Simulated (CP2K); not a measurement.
# BCl2F (dichlorofluoroborane) at GFN1-xTB

Aim: the vertical singlet–triplet gap of BCl2F (dichlorofluoroborane) at GFN1-xTB, from 2 runs. 

The calculation is run with CP2K 2026.2.

12 further runs of the same task are left out: 6 that didn't finish, 6 set aside as unsound or not needed.

## 1. The molecule

BCl2F has 4 atoms, charge 0, and is taken as a singlet. SMILES: `FB(Cl)Cl`. The shape is that of a PBE0-D4/def2-TZVP optimisation.

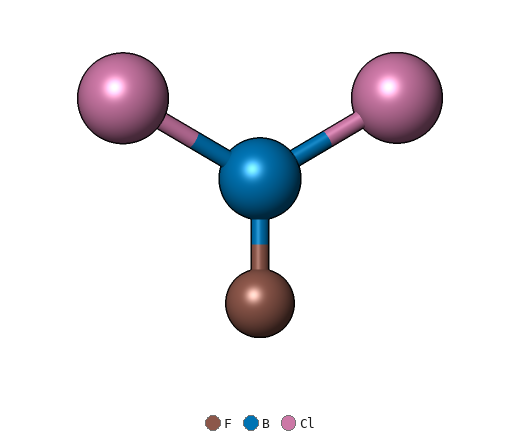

Viewed from a chosen angle; fluorine brown, boron blue, chlorine pink.

## 2. The energy at GFN1-xTB

The input, molecule.xyz:

```xyz
4

F      0.114370    -1.165320    -0.781190
B      0.007910    -0.080610    -0.054040
Cl    -1.549540     0.373780     0.571420
Cl     1.427260     0.872140     0.263810
```

The input, qs.inp:

```
&GLOBAL
 PROJECT_NAME qs
 RUN_TYPE ENERGY
 PRINT_LEVEL MEDIUM
&END

&FORCE_EVAL
 METHOD Quickstep
 &DFT
  CHARGE 0
  MULTIPLICITY 1
  &QS
   METHOD XTB
   EPS_DEFAULT 1.0E-10
   &XTB
    GFN_TYPE 1
    CHECK_ATOMIC_CHARGES F
   &END
  &END
  # cluster boundary conditions
  &POISSON
   PERIODIC NONE
   POISSON_SOLVER ANALYTIC
  &END
  # SCF settings
  &SCF
   SCF_GUESS ATOMIC
   EPS_SCF 1.0E-06
   MAX_SCF 50
   &OT ON
    MINIMIZER DIIS
    PRECONDITIONER FULL_ALL
   &END
   &OUTER_SCF
    EPS_SCF 1.0E-06
    MAX_SCF 8
   &END
  &END
  &PRINT
   &MOMENTS
    PERIODIC F
    REFERENCE COM
    MAX_MOMENT 1
   &END
   &MO_CUBES
    NLUMO 3
    NHOMO -1
    WRITE_CUBE F
   &END
   &HIRSHFELD OFF
   &END
  &END
 &END
 &SUBSYS
  # box in angstrom
  &CELL
   ABC [angstrom] 13 12 11.4
   PERIODIC NONE
  &END
  &TOPOLOGY
   COORD_FILE_NAME molecule.xyz
   COORD_FILE_FORMAT XYZ
   &CENTER_COORDINATES
   &END
  &END
 &END
&END
```

Started as:

```console
$ OMP_NUM_THREADS=1 cp2k.psmp -i qs.inp -o qs.out
```

What it wrote:

```text
CP2K| version string:                                       CP2K version 2026.2
[...]
 GLOBAL| Method name                                                        CP2K
[...]
 GLOBAL| Run type                                                         ENERGY
[...]
                             - Atoms:                                          4
[...]
                             - Spherical basis functions:                     26
[...]
 Number of electrons:                                                         24
[...]
     1 OT DIIS     0.15E+00    0.0     0.10459615       -15.0695246621 -1.51E+01
[...]
    10 OT DIIS     0.15E+00    0.0     0.00000066       -15.1651363806 -1.07E-09
  *** SCF run converged in    10 steps ***
[...]
 TB_DIPOLE| Moment [Debye]         -0.04294753       0.43761009       0.29334658
 TB_DIPOLE| Derivative [a.u.]       0.00000000       0.00000000       0.00000000
[...]
 ENERGY| Total FORCE_EVAL ( QS ) energy [hartree]            -15.165136380601442
[...]
```

It took 0.32 s on 1 thread of Arm Neoverse V2, shared host.

## 3. The triplet

molecule.xyz is that of step 2.

The input, gas.inp:

```
&GLOBAL
  PROJECT gas
  RUN_TYPE ENERGY
  PRINT_LEVEL MEDIUM
&END GLOBAL
&FORCE_EVAL
  METHOD QS
  &DFT
    CHARGE 0
    MULTIPLICITY 3
    SPIN_POLARIZED T
    # Quickstep
    &QS
      METHOD XTB
      EPS_DEFAULT 1.0E-10
      &XTB
        GFN_TYPE 1
        CHECK_ATOMIC_CHARGES F
      &END XTB
    &END QS
    &POISSON
      PERIODIC NONE
      POISSON_SOLVER ANALYTIC
    &END POISSON
    &SCF
      SCF_GUESS ATOMIC
      EPS_SCF 1.0E-06
      MAX_SCF 50
      &OT ON
        MINIMIZER DIIS
        PRECONDITIONER FULL_ALL
      &END OT
      &OUTER_SCF
        EPS_SCF 1.0E-06
        MAX_SCF 8
      &END OUTER_SCF
    &END SCF
    # extra output
    &PRINT
      &MOMENTS
        PERIODIC F
        REFERENCE COM
        MAX_MOMENT 1
      &END MOMENTS
      &MO_CUBES
        NLUMO 3
        NHOMO -1
        WRITE_CUBE F
      &END MO_CUBES
      &HIRSHFELD OFF
      &END HIRSHFELD
    &END PRINT
  &END DFT
  &SUBSYS
    &CELL
      ABC [angstrom] 13 12 11.4
      PERIODIC NONE
    &END CELL
    &TOPOLOGY
      COORD_FILE_NAME molecule.xyz
      COORD_FILE_FORMAT XYZ
      &CENTER_COORDINATES
      &END CENTER_COORDINATES
    &END TOPOLOGY
  &END SUBSYS
&END FORCE_EVAL
```

Started as:

```console
$ OMP_NUM_THREADS=1 cp2k.psmp -i gas.inp > gas.out 2>&1
```

What it wrote:

```text
CP2K| version string:                                       CP2K version 2026.2
[...]
 GLOBAL| Method name                                                        CP2K
[...]
 GLOBAL| Run type                                                         ENERGY
[...]
                             - Atoms:                                          4
[...]
                             - Spherical basis functions:                     26
[...]
 Number of electrons:                                                         13
[...]
     1 OT DIIS     0.15E+00    0.0     0.01915453       -14.8950115230 -1.49E+01
[...]
    11 OT DIIS     0.15E+00    0.0     0.00000036       -14.9241303693 -1.40E-08
  *** SCF run converged in    11 steps ***
[...]
 TB_DIPOLE| Moment [Debye]         -0.18857450       1.92142516       1.28805417
 TB_DIPOLE| Derivative [a.u.]       0.00000000       0.00000000       0.00000000
[...]
 ENERGY| Total FORCE_EVAL ( QS ) energy [hartree]            -14.924130369283505
[...]
```

It took 0.4 s on 1 thread of Arm Neoverse V2, shared host.

## 4. What came out

At GFN1-xTB:

| quantity | value |
| --- | --- |
| singlet: total energy | -15.16514 Eh |
| singlet: dipole moment (from atomic charges alone) | 0.53 D |
| singlet: HOMO energy | -13.06 eV |
| singlet: dispersion energy | -3.01 kJ/mol |
| triplet: total energy | -14.92413 Eh |
| triplet: dipole moment (from atomic charges alone) | 2.32 D |
| triplet: HOMO energy (highest over α and β) | -5.57 eV |
| triplet: dispersion energy | -3.01 kJ/mol |
| vertical energy of the triplet above the singlet | 6.558 eV |

**Reading.** The method runs without spin polarisation, so open shells lack the exchange term that lowers high spin: such gaps come out too high and can have the wrong sign. At this shape the triplet lies 6.56 eV (151 kcal/mol) above the singlet. The dipole (singlet) comes from point charges on the atoms alone, without atomic dipoles, so it is partial. The dipole (triplet) comes from point charges on the atoms alone, without atomic dipoles, so it is partial.
